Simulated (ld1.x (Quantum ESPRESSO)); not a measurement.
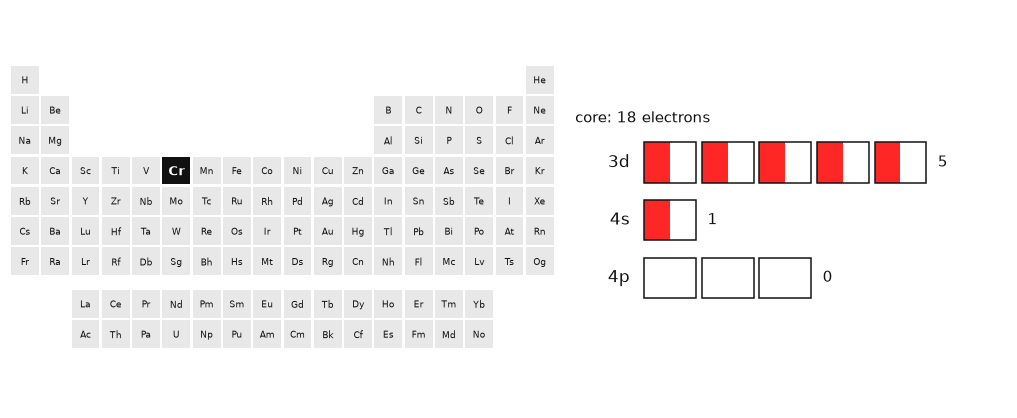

*Left, the place of chromium in the periodic table; right, the valence shells of the reference configuration: a box for each of the 2l + 1 orbitals, shaded by the share of the shell that is filled, with the electron count at the right.*

**Pseudopotential generation for Cr**

Chromium (Cr, Z = 24), core [Ar], reference valence 3d5 4s1 4p0, valence charge 6. Level asked for: TM potential, LDA (PZ), fully relativistic, made with ld1.x (Quantum ESPRESSO) 7.5.

Input:
```
 &input
   title='Cr', zed=24., rel=2, dft='PZ', iswitch=3,
   config='[Ar] 3d5 4s1 4p0', rel_dist='average',
   nld=5, rlderiv=4.10, eminld=-2.0, emaxld=5.0, deld=0.02
 /
 &inputp
   pseudotype=2, tm=.true., lloc=0,
   nlcc=.true., rcore=1.35,
   file_pseudopw='Cr.UPF', file_wfcaegen='ae.wfc', file_wfcncgen='nc.wfc', file_beta='beta', file_chi='chi'
 /
3
4P  2  1   0.00   0.00  3.80  3.80  0.0
3D  3  2   5.00   0.00  1.75  1.75  0.0
4S  1  0   1.00   0.00  2.25  2.25  0.0
 &test
   configts(1)='3d5 4s1 4p0'
 /
```

Hardware: 1 CPU thread, shared host.

Launched with:
```bash
ld1.x < Cr.in > Cr.out
```

The program's output:
```
     Program LD1 v.7.5
     --------------------------- All-electron run ----------------------------

     Cr
     dirac relativistic calculation

     atomic number is 24.00
     dft =PZ   lsd =0 sic =0 latt =0  beta=0.20 tr2=1.0E-14
     Exchange-correlation= PZ
                           (   1   1   0   0   0   0   0)
     mesh =1183 r(mesh) =  99.18097 a.u. xmin = -7.00 dx = 0.01250
     1 Ry =  13.60569312 eV, c = 137.03599908

     n l j   nl                  e(Ry)          e(Ha)          e(eV)
     Spin orbit split results
     1 0 0.5 1S 1( 2.00)      -431.1147      -215.5574     -5865.6145
     2 0 0.5 2S 1( 2.00)       -48.8997       -24.4498      -665.3141
     2 1 0.5 2P 1( 2.00)       -41.5940       -20.7970      -565.9151
     2 1 1.5 2P 1( 4.00)       -40.9600       -20.4800      -557.2890
     3 0 0.5 3S 1( 2.00)        -5.4055        -2.7027       -73.5450
     3 1 0.5 3P 1( 2.00)        -3.3828        -1.6914       -46.0254
     3 1 1.5 3P 1( 4.00)        -3.3074        -1.6537       -44.9989
     3 2 1.5 3D 1( 2.00)        -0.2336        -0.1168        -3.1783
     3 2 2.5 3D 1( 3.00)        -0.2279        -0.1139        -3.1003
     4 0 0.5 4S 1( 1.00)        -0.3086        -0.1543        -4.1981
     4 1 0.5 4P 1( 0.00)        -0.0809        -0.0405        -1.1012
     4 1 1.5 4P 1( 0.00)        -0.0789        -0.0394        -1.0731
     Averaged results
     1 0     1S 1( 2.00)      -431.1147      -215.5574     -5865.6145
     2 0     2S 1( 2.00)       -48.8997       -24.4498      -665.3141
     2 1     2P 1( 6.00)       -41.1713       -20.5857      -560.1644
     3 0     3S 1( 2.00)        -5.4055        -2.7027       -73.5450
     3 1     3P 1( 6.00)        -3.3325        -1.6663       -45.3411
     3 2     3D 1( 5.00)        -0.2302        -0.1151        -3.1315
     4 0     4S 1( 1.00)        -0.3086        -0.1543        -4.1981
     4 1     4P 1( 0.00)        -0.0796        -0.0398        -1.0824

     final scf error:  5.6E-15 reached in  28 iterations

     Etot =   -2096.985709 Ry,   -1048.492855 Ha,  -28530.944041 eV

     Ekin =    2120.527134 Ry,    1060.263567 Ha,   28851.241444 eV
     Encl =   -5012.202424 Ry,   -2506.101212 Ha,  -68194.488050 eV
     Eh   =     887.774313 Ry,     443.887156 Ha,   12078.784859 eV
     Exc  =     -93.084732 Ry,     -46.542366 Ha,   -1266.482294 eV

     normalization and overlap integrals

     s(1S/1S) =  1.000000  <r> =   0.0637  <r2> =    0.0055  r(max) =   0.0417
     s(2S/2S) =  1.000000  <r> =   0.2937  <r2> =    0.1020  r(max) =   0.2428
     s(2P/2P) =  1.000000  <r> =   0.2582  <r2> =    0.0822  r(max) =   0.1963
     s(2P/2P) =  1.000000  <r> =   0.2611  <r2> =    0.0839  r(max) =   0.1988
     s(3S/3S) =  1.000000  <r> =   0.9036  <r2> =    0.9446  r(max) =   0.7764
     s(3P/3P) =  1.000000  <r> =   0.9609  <r2> =    1.0935  r(max) =   0.7961
     s(3P/3P) =  1.000000  <r> =   0.9703  <r2> =    1.1150  r(max) =   0.7961
     s(3D/3D) =  1.000000  <r> =   1.5049  <r2> =    3.2578  r(max) =   0.8369
     s(3D/3D) =  1.000000  <r> =   1.5164  <r2> =    3.3139  r(max) =   0.8369
     s(4S/4S) =  1.000000  <r> =   3.3940  <r2> =   13.4291  r(max) =   2.7441
     s(4P/4P) =  1.000000  <r> =   5.0051  <r2> =   30.0372  r(max) =   3.8457
     s(4P/4P) =  1.000000  <r> =   5.0552  <r2> =   30.6392  r(max) =   3.8940

     ------------------------ End of All-electron run ------------------------

     --------------------- Generating NC pseudopotential ---------------------

      Generating local pot.: lloc=0, matching radius rcloc =   2.2500

      Computing core charge for nlcc:

       r > 1.36 : true rho core
       r < 1.36 : rho core = a sin(br)/r    a=   5.14  b=   1.93

      Integrated core pseudo-charge :   4.94

     Fully relativistic calculation: |psi|^2

     Wfc 4P LC norm =  0.99998955 SC norm =  0.00001039 missing  0.00000006

     Wfc 4P LC norm =  0.99998975 SC norm =  0.00000862 missing  0.00000163

     Wfc 3D LC norm =  0.99987415 SC norm =  0.00012584 missing  0.00000000

     Wfc 3D LC norm =  0.99987531 SC norm =  0.00012450 missing  0.00000019

      Wfc   4P  rcut= 3.846  Using Troullier-Martins method

      Wfc   4P  rcut= 3.846  Using Troullier-Martins method

      Wfc   3D  rcut= 1.772  Using Troullier-Martins method

      Wfc   3D  rcut= 1.772  Using Troullier-Martins method

     ------------------- End of pseudopotential generation -------------------

     --------------------------- All-electron run ----------------------------

     Cr
     dirac relativistic calculation

     atomic number is 24.00
     dft =PZ   lsd =0 sic =0 latt =0  beta=0.20 tr2=1.0E-14
     Exchange-correlation= PZ
                           (   1   1   0   0   0   0   0)
     mesh =1183 r(mesh) =  99.18097 a.u. xmin = -7.00 dx = 0.01250
     1 Ry =  13.60569312 eV, c = 137.03599908

     n l j   nl                  e(Ry)          e(Ha)          e(eV)
     Spin orbit split results
     1 0 0.5 1S 1( 2.00)      -431.1147      -215.5574     -5865.6145
     2 0 0.5 2S 1( 2.00)       -48.8997       -24.4498      -665.3141
     2 1 0.5 2P 1( 2.00)       -41.5940       -20.7970      -565.9151
     2 1 1.5 2P 1( 4.00)       -40.9600       -20.4800      -557.2890
     3 0 0.5 3S 1( 2.00)        -5.4055        -2.7027       -73.5450
     3 1 0.5 3P 1( 2.00)        -3.3828        -1.6914       -46.0254
     3 1 1.5 3P 1( 4.00)        -3.3074        -1.6537       -44.9989
     3 2 1.5 3D 1( 2.00)        -0.2336        -0.1168        -3.1783
     3 2 2.5 3D 1( 3.00)        -0.2279        -0.1139        -3.1003
     4 0 0.5 4S 1( 1.00)        -0.3086        -0.1543        -4.1981
     4 1 0.5 4P 1( 0.00)        -0.0809        -0.0405        -1.1012
     4 1 1.5 4P 1( 0.00)        -0.0789        -0.0394        -1.0731
     Averaged results
     1 0     1S 1( 2.00)      -431.1147      -215.5574     -5865.6145
     2 0     2S 1( 2.00)       -48.8997       -24.4498      -665.3141
     2 1     2P 1( 6.00)       -41.1713       -20.5857      -560.1644
     3 0     3S 1( 2.00)        -5.4055        -2.7027       -73.5450
     3 1     3P 1( 6.00)        -3.3325        -1.6663       -45.3411
     3 2     3D 1( 5.00)        -0.2302        -0.1151        -3.1315
     4 0     4S 1( 1.00)        -0.3086        -0.1543        -4.1981
     4 1     4P 1( 0.00)        -0.0796        -0.0398        -1.0824

     final scf error:  5.6E-15 reached in  28 iterations

     Etot =   -2096.985709 Ry,   -1048.492855 Ha,  -28530.944041 eV

     Ekin =    2120.527134 Ry,    1060.263567 Ha,   28851.241444 eV
     Encl =   -5012.202424 Ry,   -2506.101212 Ha,  -68194.488050 eV
     Eh   =     887.774313 Ry,     443.887156 Ha,   12078.784859 eV
     Exc  =     -93.084732 Ry,     -46.542366 Ha,   -1266.482294 eV

     normalization and overlap integrals

     s(1S/1S) =  1.000000  <r> =   0.0637  <r2> =    0.0055  r(max) =   0.0417
     s(2S/2S) =  1.000000  <r> =   0.2937  <r2> =    0.1020  r(max) =   0.2428
     s(2P/2P) =  1.000000  <r> =   0.2582  <r2> =    0.0822  r(max) =   0.1963
     s(2P/2P) =  1.000000  <r> =   0.2611  <r2> =    0.0839  r(max) =   0.1988
     s(3S/3S) =  1.000000  <r> =   0.9036  <r2> =    0.9446  r(max) =   0.7764
     s(3P/3P) =  1.000000  <r> =   0.9609  <r2> =    1.0935  r(max) =   0.7961
     s(3P/3P) =  1.000000  <r> =   0.9703  <r2> =    1.1150  r(max) =   0.7961
     s(3D/3D) =  1.000000  <r> =   1.5049  <r2> =    3.2578  r(max) =   0.8369
     s(3D/3D) =  1.000000  <r> =   1.5164  <r2> =    3.3139  r(max) =   0.8369
     s(4S/4S) =  1.000000  <r> =   3.3940  <r2> =   13.4291  r(max) =   2.7441
     s(4P/4P) =  1.000000  <r> =   5.0051  <r2> =   30.0372  r(max) =   3.8457
     s(4P/4P) =  1.000000  <r> =   5.0552  <r2> =   30.6392  r(max) =   3.8940

     ------------------------ End of All-electron run ------------------------

     Computing logarithmic derivative in   4.11943

 %%%%%%%%%%%%%%%%%%%%%%%%%%%%%%%%%%%%%%%%%%%%%%%%%%%%%%%%%%%%%%%%%%%%%%%%%%%%%%
     Error in routine run_pseudo (1):
     Errors in PS-KS equation
 %%%%%%%%%%%%%%%%%%%%%%%%%%%%%%%%%%%%%%%%%%%%%%%%%%%%%%%%%%%%%%%%%%%%%%%%%%%%%%

     stopping ...
```

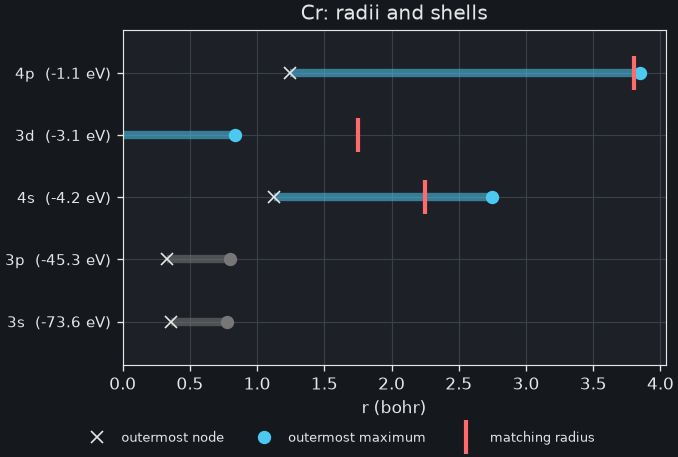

*Outer shells of the all-electron reference atom: each bar runs from the outermost node (or the nucleus) to the outermost maximum of u(r); the tick is the radius chosen for the pseudo-wave. Shells without a tick have no pseudo-wave of their own. Levels, nodes and maxima are from ld1.x, scalar-relativistic.*

- Radii against the shells: 4s: 2.25 bohr, between node and maximum; 3d: 1.75 bohr, outside the maximum; 4p: 3.80 bohr, between node and maximum.

What the run reported:

| quantity | value |
| --- | --- |
| outcome | ended with an error |

Diagnosis:

The generator stopped with the message “run_pseudo: Errors in PS-KS equation”. In words: the pseudo-atom solver did not find the valence states with the expected number of nodes, which is the usual sign of a ghost state.

Run time: the calculation behind this lasted 0.34 s of wall time on one thread (processor not recorded).
